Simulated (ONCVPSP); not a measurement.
## Si: pseudopotential generation

System: silicon (Si, Z = 14), core [Ne], reference valence 3s1.5 3p2.5, valence charge 4.
Method: ONCV potential, PBE, scalar-relativistic, made with ONCVPSP 4.0.1.

### Input
```
# ATOM AND REFERENCE CONFIGURATION
# atsym  z   nc   nv     iexc    psfile
  Si 14.00    3    2        4      upf
#
#   n    l    f
    1    0    2.00
    2    0    2.00
    2    1    6.00
    3    0    1.50
    3    1    2.50
#
# PSEUDOPOTENTIAL AND OPTIMIZATION
# lmax
    2
#
#   l,   rc,      ep,       ncon, nbas, qcut
    0    1.60    0.00    4    8    3.40
    1    1.80    0.00    4    8    4.30
    2    1.80    0.21    4    7    6.00
#
# LOCAL POTENTIAL
# lloc, lpopt,  rc(5),   dvloc0
    4    3    1.25    0.00
#
# VANDERBILT-KLEINMAN-BYLANDER PROJECTORs
# l, nproj, debl
    0    1    4.00
    1    1    2.90
    2    3    3.20
#
# MODEL CORE CHARGE
# icmod, fcfact, rcfact
    0    0.00    0.00
#
# LOG DERIVATIVE ANALYSIS
# epsh1, epsh2, depsh
   -2.00    5.00    0.02
#
# OUTPUT GRID
# rlmax, drl
    6.00    0.01
#
# TEST CONFIGURATIONS
# ncnf
    4
# nvcnf
#   n    l    f
    2
    3    0    2.00
    3    1    2.00
#
    2
    3    0    2.00
    3    1    1.00
#
    2
    3    0    2.00
    3    1    0.00
#
    2
    3    0    0.00
    3    1    4.00
#
```

Launched with:
```bash
oncvpsp.x < Si.dat > Si.out
```

### The program's output (extracts)
```
ONCVPSP  (Optimized Norm-Conservinng Vanderbilt PSeudopotential)
scalar-relativistic version 4.0.1

#   n    l    f        energy (Ha)
    1    0    2.00    -6.5663966E+01
    2    0    2.00    -5.1575260E+00
    2    1    6.00    -3.5425229E+00
    3    0    1.50    -4.1154570E-01
    3    1    2.50    -1.6107748E-01

Reference configufation results
  iterations    26
  all-electron total energy (Ha)   -2.89712349D+02

Begin loop to  construct optimized pseudo wave functions
and semi-local pseudopoentials for all angular momenta

Calculating optimized projector #   1

 for l=   0

    Fraction of norm inside rc  0.269558
    Optimizing pswf for qcut=   3.39 a_B^-1,  ecut=   5.75 Ha
    Residual kinetic energy error=  4.63D-03 Ha

    Energy error per electron        Cutoff
         Ha          eV             Ha
         0.01000     0.27211        4.75
         0.00100     0.02721       13.27
         0.00010     0.00272       53.83
         0.00001     0.00027       66.65

Calculating optimized projector #   1

 for l=   1

    Fraction of norm inside rc  0.216400
    Optimizing pswf for qcut=   4.30 a_B^-1,  ecut=   9.26 Ha
    Residual kinetic energy error=  3.33D-05 Ha

    Energy error per electron        Cutoff
         Ha          eV             Ha
         0.01000     0.27211        2.09
         0.00100     0.02721        3.25
         0.00010     0.00272        7.77
         0.00001     0.00027       14.69

   Wellstate for l =  2  n =  3
     eigenvalue =   0.2100
     asymptotic potential =   0.7100
     half-point radius =  5.2668

   Wellstate for l =  2  n =  5
     eigenvalue =   3.4100
     asymptotic potential =   3.9100
     half-point radius =  3.2316

   Wellstate for l =  2  n =  7
     eigenvalue =   6.6100
     asymptotic potential =   7.1100
     half-point radius =  3.6375

Calculating optimized projector #   1

 for l=   2

    Fraction of norm inside rc  0.130762
    Optimizing pswf for qcut=   5.99 a_B^-1,  ecut=  17.95 Ha
    Residual kinetic energy error=  5.77D-05 Ha

    Energy error per electron        Cutoff
         Ha          eV             Ha
         0.01000     0.27211        7.05
         0.00100     0.02721       12.58
         0.00010     0.00272       16.87
         0.00001     0.00027       43.36

Calculating optimized projector #   2

 for l=   2

    Fraction of norm inside rc  0.175896
    Optimizing pswf for qcut=   5.99 a_B^-1,  ecut=  17.95 Ha
    Residual kinetic energy error=  9.87D-03 Ha

    Energy error per electron        Cutoff
         Ha          eV             Ha
         0.01000     0.27211       17.92
         0.00100     0.02721       36.94
         0.00010     0.00272       66.45
         0.00001     0.00027       74.83

Calculating optimized projector #   3

 for l=   2

    Fraction of norm inside rc  0.117015
    Optimizing pswf for qcut=   5.99 a_B^-1,  ecut=  17.95 Ha
    Residual kinetic energy error=  4.37D-02 Ha

    Energy error per electron        Cutoff
         Ha          eV             Ha
         0.01000     0.27211       22.03
         0.00100     0.02721       35.06
         0.00010     0.00272       58.90
         0.00001     0.00027       86.93

Construct Vanderbilt / Kleinmman-Bylander projectors

B matrix Hermiticity error, ll=   2
   1   2   -4.7583E-05
   1   3    3.8145E-05
   2   3   -1.2575E-04

  Orthonormal projector coefficients -8.3814E+00 -2.3029E+00 -6.1592E-01

Pseudoatom total energy   -3.618009

Diagnostic tests using Vanderbilt-Kleinman-Bylander pseudopotentials
  1 or more projectors used as specified by nproj input data

   l    rcore       rmatch      e in        delta e   norm test  slope test

   0   1.6062955   1.6550661  -0.4115457  -0.0000014   1.0000012   0.9999820

   1   1.8104438   1.8654128  -0.1610775   0.0000008   1.0000036   0.9999962

   2   1.8104438   1.8654128   0.2100000   0.0000027   1.0000362   1.0000362
   2   1.8104438   1.8654128   3.4100000   0.0000371   1.0001187   1.0001187
   2   1.8104438   1.8654128   6.6100000   0.0000244   1.0004588   1.0004588

 Testing for bound ghosts
   n   l    E NL Schr. Eq   E Basis Diag.   E Cutoff

   1   0       -0.411547       -0.399296     72.14

   2   1       -0.161077       -0.140308     67.19

 Testing for highly-localized positive-energy ghosts
       l    <radius>/rc     E Basis Diag.   E Cutoff

       0        0.872349        1.304105     72.14  WARNING - GHOST(+)

Test configuration 0

   n   l     f        eae           eps        diff
   1   0  2.0000  -65.66396615
   2   0  2.0000   -5.15752595
   2   1  6.0000   -3.54252293
   3   0  1.5000   -0.41154570   -0.41154705   -1.36D-06
   3   1  2.5000   -0.16107748   -0.16107670    7.77D-07

    Total energies and differences
      AE_ref= -2.89712349D+02  AE_tst= -2.89712349D+02  dif=  0.00D+00
      PS_ref= -3.61800890D+00  PS_tst= -3.61800890D+00  dif=  5.77D-15
      PSP excitation error= -5.77D-15

Test configuration 1

   n   l     f        eae           eps        diff
   1   0  2.0000  -65.63199305
   2   0  2.0000   -5.12654738
   2   1  6.0000   -3.51173570
   3   0  2.0000   -0.39736459   -0.39751300   -1.48D-04
   3   1  2.0000   -0.14998149   -0.15002299   -4.15D-05

    Total energies and differences
      AE_ref= -2.89712349D+02  AE_tst= -2.89836820D+02  dif= -1.24D-01
      PS_ref= -3.61800890D+00  PS_tst= -3.74251041D+00  dif= -1.25D-01
      PSP excitation error=  3.07D-05

Test configuration 2

   n   l     f        eae           eps        diff
   1   0  2.0000  -65.98789348
   2   0  2.0000   -5.47570426
   2   1  6.0000   -3.86146401
   3   0  2.0000   -0.69950321   -0.69938545    1.18D-04
   3   1  1.0000   -0.42834919   -0.42822886    1.20D-04

    Total energies and differences
      AE_ref= -2.89712349D+02  AE_tst= -2.89552380D+02  dif=  1.60D-01
      PS_ref= -3.61800890D+00  PS_tst= -3.45806525D+00  dif=  1.60D-01
      PSP excitation error=  2.58D-05

Test configuration 3

   n   l     f        eae           eps        diff
   1   0  2.0000  -66.43699071
   2   0  2.0000   -5.90942986
   2   1  6.0000   -4.29635628
   3   0  2.0000   -1.04868596   -1.04758493    1.10D-03

    Total energies and differences
      AE_ref= -2.89712349D+02  AE_tst= -2.88964655D+02  dif=  7.48D-01
      PS_ref= -3.61800890D+00  PS_tst= -2.87079355D+00  dif=  7.47D-01
      PSP excitation error=  4.79D-04

Test configuration 4

   n   l     f        eae           eps        diff
   1   0  2.0000  -65.75312061
   2   0  2.0000   -5.24419510
   2   1  6.0000   -3.62854235
   3   1  4.0000   -0.19105068   -0.19084844    2.02D-04

    Total energies and differences
      AE_ref= -2.89712349D+02  AE_tst= -2.89330472D+02  dif=  3.82D-01
      PS_ref= -3.61800890D+00  PS_tst= -3.23632718D+00  dif=  3.82D-01
      PSP excitation error=  1.96D-04
```

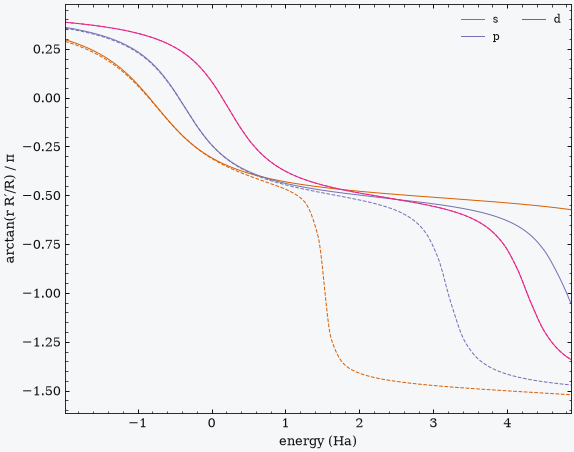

Unwrapped phase arctan(r R′/R) in units of π against energy, all-electron (solid) and pseudo (dashed); the pseudo phase is matched to the all-electron one at the reference energy. Here R(r) is the radial function. Not drawn: f: not judged.

- Ghost states: Going away from the reference energies, the phases part by more than π/2 in: s at about 1.5 Ha (above its reference energy, pseudo phase lower, at the flagged ghost); p at about 3.2 Ha (above its reference energy, pseudo phase lower). Such a step is either a state that only one of the two atoms has or an ordinary level shifted in energy. The separate test gives: no bound ghost flagged; GHOST(+) flagged for s at 35.5 eV.
- Poles, where the radial function vanishes at the test radius: s: all-electron at 2.6 Ha, pseudo at 1.2 and 3.9 Ha; p: all-electron at 2.0 Ha, pseudo at 1.7 Ha; d: all-electron at 2.2 Ha, pseudo at 2.2 Ha.

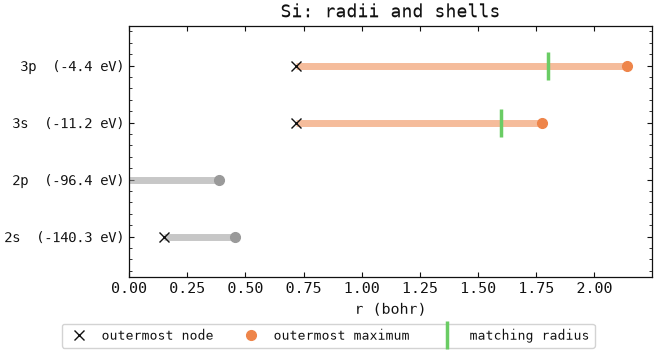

Outer shells of the all-electron reference atom: each bar runs from the outermost node (or the nucleus) to the outermost maximum of u(r); the tick is the radius chosen for the pseudo-wave. Shells without a tick have no pseudo-wave of their own. Levels, nodes and maxima are from ld1.x, scalar-relativistic.

- Radii against the shells: 3s: 1.60 bohr, between node and maximum; 3p: 1.80 bohr, between node and maximum.

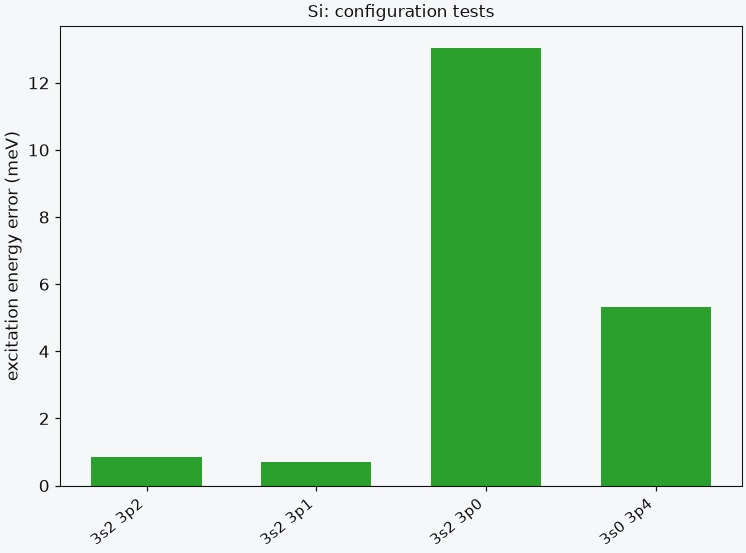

Errors, all-electron minus pseudo, of the energies of valence configurations relative to the unpolarised reference 3s1.5 3p2.5.

- Worst configuration: 3s2 3p0 (charge +2): the error is +13 meV on an all-electron energy of +20.35 eV relative to the reference, or 0.064 %.
- Errors in meV: 3s2 3p2: +0.8; 3s2 3p1: +0.7; 3s2 3p0: +13; 3s0 3p4: +5.3.
- Configurations within 10 meV and within 50 meV: 3 and 4 of 4.

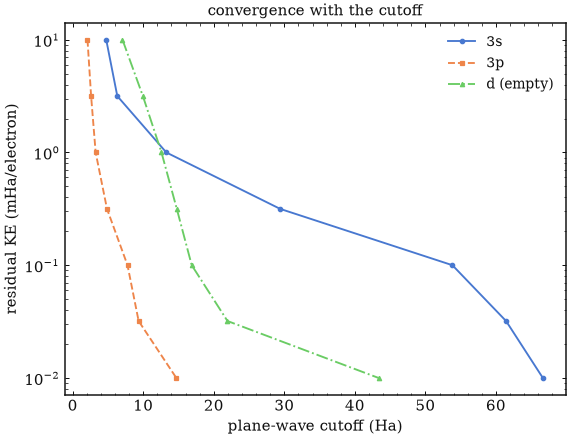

Residual kinetic energy of the pseudo-waves (the first of each channel, and further valence shells) beyond the plane-wave cutoff, as the generator prints it.

- Cutoffs for the occupied states: 13 Ha for 1 mHa and 54 Ha for 0.1 mHa per electron. The first is set by 3s.
- Cutoffs for 1 mHa per electron: 3s: 13 Ha; d (empty): 13 Ha; 3p: 3.2 Ha.

### Key numbers

- outcome: generated, with a spurious state above the valence levels
- cutoffs needed: 13 Ha and 54 Ha (the cutoffs at which the residual kinetic energy of the hardest occupied pseudo-wave falls to 1 and 0.1 mHa per electron)
- ghost test: no bound ghost flagged; GHOST(+) flagged for s at 35.5 eV
- largest excitation error: +13 meV (all-electron minus pseudo) for 3s2 3p0, out of 4 test configurations
- clearest signs, in the scattering phases, of states that the all-electron atom lacks: s near 1.3 Ha
- range over which the phases arctan(r R′/R) at the test radius agree within 0.05 rad (a looser test near the poles than one of phase shifts): s: up to about 0.6 Ha; p: up to about 1.6 Ha; d: over the whole range computed; f: not judged, local potential alone
- hardware: 1 CPU thread, shared host
- wall time: 1.9 s

### Notes

The scattering phases show an s state near 1.3 Ha, 1.7 Ha above the channel's reference energy, that the all-electron atom lacks; it spoils states at that energy.
